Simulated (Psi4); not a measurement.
**SnCl2F2 (SMILES [F][Sn]([F])([Cl])[Cl]): B3LYP/def2-SVP (core potential)**

What is the energy change on altering one bond length of SnCl2F2 at B3LYP/def2-SVP (core potential)? 

The calculation is run with Psi4 1.11.

5 further runs of the same task are left out: 5 that didn't finish.

**1. Starting point**

SnCl2F2: 5 atoms, total charge 0, spin state singlet. SMILES: `[F][Sn]([F])([Cl])[Cl]`. The shape is that of a PBE0-D4/def2-TZVP optimisation.

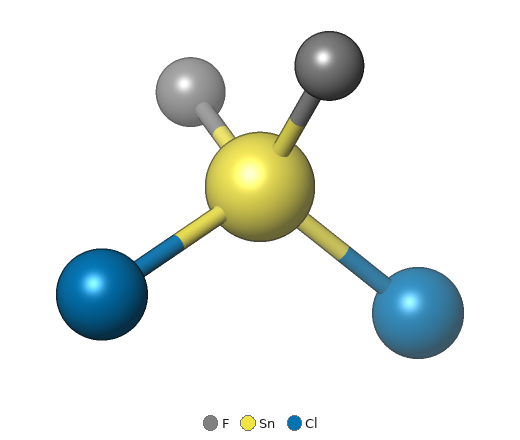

The structure, seen from a chosen angle (fluorine grey, tin yellow, chlorine blue).

**2. Energy and gradient at B3LYP/def2-SVP (core potential)**

input.dat reads:

```
memory 2200 MB

molecule m {
  0 1
  F     -0.136000    -0.318500     1.871500
  Sn     0.031600    -0.036600     0.013600
  F      1.509000    -1.080200    -0.523100
  Cl    -1.837700    -0.793000    -1.030000
  Cl     0.483000     2.154700    -0.373400
  symmetry c1
}

set globals {
  basis def2-SVP
  reference rks
  puream true
  e_convergence 1e-09
  d_convergence 1e-08
  scf_type pk
  dft_radial_points 99
  dft_spherical_points 590
}

e_tot, wfn = gradient('b3lyp', return_wfn=True)
oeprop(wfn, 'MULLIKEN_CHARGES', 'DIPOLE', 'MAYER_INDICES')
print_variables()
```

Run with:

```bash
$ psi4 -i input.dat -o output.dat -n 1
```

output.dat:

```text
[...]
    !!!  WARNING: ECP capability is in beta. Please check occupations closely.  !!!
[...]
  Running in c1 symmetry.
[...]
  Nuclear repulsion =  435.160608896010217
[...]
  Multiplicity = 1
[...]
  Nalpha       = 37
  Nbeta        = 37
[...]
    Number of basis functions: 90
[...]
   @RKS iter   1: -1334.00636508906473   -1.36597e+00   7.16405e-03 ADIIS/DIIS
[...]
   @RKS iter  12: -1334.15446178220031   -1.59162e-12   7.42020e-09 DIIS
[...]
    Orbital Energies [Eh]
    ---------------------
    Doubly Occupied:
       1A   -101.540199     2A   -101.540168     3A    -24.683849
       4A    -24.683819     5A     -9.494837     6A     -9.494817
       7A     -7.262431     8A     -7.262421     9A     -7.254391
      10A     -7.254379    11A     -7.254373    12A     -7.254366
      13A     -5.201748    14A     -3.545080    15A     -3.543777
      16A     -3.543075    17A     -1.192397    18A     -1.179139
      19A     -1.134508    20A     -1.126335    21A     -1.125804
      22A     -1.102145    23A     -1.072633    24A     -0.856500
      25A     -0.841604    26A     -0.559835    27A     -0.460567
      28A     -0.453500    29A     -0.450991    30A     -0.416161
      31A     -0.413592    32A     -0.411478    33A     -0.397390
      34A     -0.367650    35A     -0.365522    36A     -0.359130
[...]
  @RKS Final Energy: -1334.15446178220031
   => Energetics <=
    Nuclear Repulsion Energy =            435.1606088960102170
    One-Electron Energy =               -2792.8104156457693534
    Two-Electron Energy =                1100.7626136326884989
    DFT Exchange-Correlation Energy =     -77.2672686651296061
    Empirical Dispersion Energy =           0.0000000000000000
    VV10 Nonlocal Energy =                  0.0000000000000000
    Total Energy =                      -1334.1544617822003147
[...]
  -Total Gradient:
     Atom            X                  Y                   Z
    ------   -----------------  -----------------  -----------------
       1        0.001645982371     0.003154549617    -0.019979261126
       2        0.003176013844    -0.003215105845     0.003285961605
       3       -0.015852870296     0.011242231509     0.005560577372
       4        0.014642268408     0.005886545639     0.008185229645
       5       -0.003505201881    -0.017175477079     0.003054423979
[...]
 Multipole Moments:
 ------------------------------------------------------------------------------------
     Multipole            Electronic (a.u.)      Nuclear  (a.u.)        Total (a.u.)
 ------------------------------------------------------------------------------------
 L = 1.  Multiply by 2.5417464519 to convert [e a0] to [Debye]
 Dipole X            :          7.7825907           -8.1149820           -0.3323913
 Dipole Y            :         -7.8758855            8.2122981            0.3364126
 Dipole Z            :          7.8544069           -8.1894410           -0.3350341
 Magnitude           :                                                    0.5795734
[...]
  Mulliken Charges: (a.u.)
   Center  Symbol    Alpha    Beta     Spin     Total
       1     F     4.69355  4.69355  0.00000 -0.38711
       2    SN    10.42729 10.42729  0.00000  1.14541
       3     F     4.69356  4.69356  0.00000 -0.38712
       4    CL     8.59280  8.59280  0.00000 -0.18560
       5    CL     8.59279  8.59279  0.00000 -0.18558
   Total alpha = 37.00000, Total beta = 37.00000, Total charge =  0.00000
  Mayer Bond Indices:
[...]
```

It took 12 s on 1 thread of Intel Xeon 6975P-C (Granite Rapids), shared host; peak memory 0.82 GiB.

**3. The distorted shape: the energy at B3LYP/def2-SVP (core potential)**

cl2f2sn.dat reads:

```
memory 2200 MB

molecule m {
  0 1
  F
  Sn 1 R2
  F 2 R3 1 A3
  Cl 2 R4 1 A4 3 D4
  Cl 2 R5 1 A5 3 D5

  R2 = 1.886624
  R3 = 1.886759
  A3 = 105.4882
  R4 = 4.087
  A4 = 109.25107
  D4 = 117.3294
  R5 = 2.270534
  A5 = 109.25158
  D5 = -117.33035
  symmetry c1
  no_reorient
  no_com
}

set {
  puream               true
  e_convergence        1e-09
  d_convergence        1e-08
  scf_type             pk
  dft_radial_points    99
  dft_spherical_points 590
}

e, wfn = energy('b3lyp/def2-SVP', return_wfn=True)
```

Run with:

```bash
$ psi4 -n 1 cl2f2sn.dat cl2f2sn.out
```

cl2f2sn.out:

```text
[...]
    !!!  WARNING: ECP capability is in beta. Please check occupations closely.  !!!
[...]
  Running in c1 symmetry.
[...]
  Nuclear repulsion =  368.963103528176589
[...]
  Multiplicity = 1
[...]
  Nalpha       = 37
  Nbeta        = 37
[...]
    Number of basis functions: 90
[...]
   @RKS iter   1: -1333.76158950271520   -1.52642e+00   7.71434e-03 DIIS/ADIIS
[...]
   @RKS iter  26: -1334.02021732898879   -3.86535e-12   5.07218e-09 DIIS
[...]
    Orbital Energies [Eh]
    ---------------------
    Doubly Occupied:
       1A   -101.564723     2A   -101.482023     3A    -24.708237
       4A    -24.708210     5A     -9.519369     6A     -9.432312
       7A     -7.287081     8A     -7.279042     9A     -7.278630
      10A     -7.203173    11A     -7.190981    12A     -7.190970
      13A     -5.219543    14A     -3.563259    15A     -3.560541
      16A     -3.559823    17A     -1.211956    18A     -1.198958
      19A     -1.147673    20A     -1.143005    21A     -1.141853
      22A     -1.118258    23A     -1.091396    24A     -0.871143
      25A     -0.754684    26A     -0.574107    27A     -0.479493
      28A     -0.470797    29A     -0.455449    30A     -0.437495
      31A     -0.433184    32A     -0.430421    33A     -0.386936
      34A     -0.383421    35A     -0.299842    36A     -0.286165
[...]
  @RKS Final Energy: -1334.02021732898879
   => Energetics <=
    Nuclear Repulsion Energy =            368.9631035281765890
    One-Electron Energy =               -2660.4207006918077241
    Two-Electron Energy =                1034.6081537780844428
    DFT Exchange-Correlation Energy =     -77.1707739434418443
    Empirical Dispersion Energy =           0.0000000000000000
    VV10 Nonlocal Energy =                  0.0000000000000000
    Total Energy =                      -1334.0202173289887924
[...]
 Multipole Moments:
 ------------------------------------------------------------------------------------
     Multipole            Electronic (a.u.)      Nuclear  (a.u.)        Total (a.u.)
 ------------------------------------------------------------------------------------
 L = 1.  Multiply by 2.5417464519 to convert [e a0] to [Debye]
 Dipole X            :        -17.4131101           16.2442780           -1.1688321
 Dipole Y            :        -19.7392217           19.6595493           -0.0796725
 Dipole Z            :        -15.0174779           14.9565615           -0.0609164
 Magnitude           :                                                    1.1731270
[...]
```

Wall time 12 s (1 thread of Intel Xeon 6975P-C (Granite Rapids), shared host); peak memory 0.77 GiB.

**4. What came out**

At B3LYP/def2-SVP (core potential):

```
                                                           quantity           value
                                          first shape: total energy  -1334.15446 Eh
                                         first shape: dipole moment          1.47 D
                                           first shape: HOMO energy        -9.68 eV
                                           first shape: LUMO energy        -3.36 eV
                                         first shape: HOMO–LUMO gap         6.32 eV
                              first shape: largest force on an atom      1.044 eV/Å
                                      distorted shape: total energy  -1334.02022 Eh
                                     distorted shape: dipole moment          2.98 D
                                       distorted shape: HOMO energy        -7.79 eV
                                       distorted shape: LUMO energy        -6.64 eV
                                     distorted shape: HOMO–LUMO gap         1.14 eV
energy change with the Sn2–Cl4 bond stretched from 2.271 to 4.087 Å        3.653 eV
```

What this shows: One bond (distorted shape) is far stretched, which a spin-restricted single reference describes badly; a broken-symmetry solution may lie lower. With the Sn2–Cl4 bond stretched from 2.271 to 4.087 Å the energy rises by 3.65 eV (352 kJ/mol). The first shape isn't relaxed at this level, so the change isn't measured from a minimum. A restricted reference can't describe the breaking bond well at this length. The largest force (first shape) is 1.04 eV/Å: the shape isn't a stationary point for this species at this level.
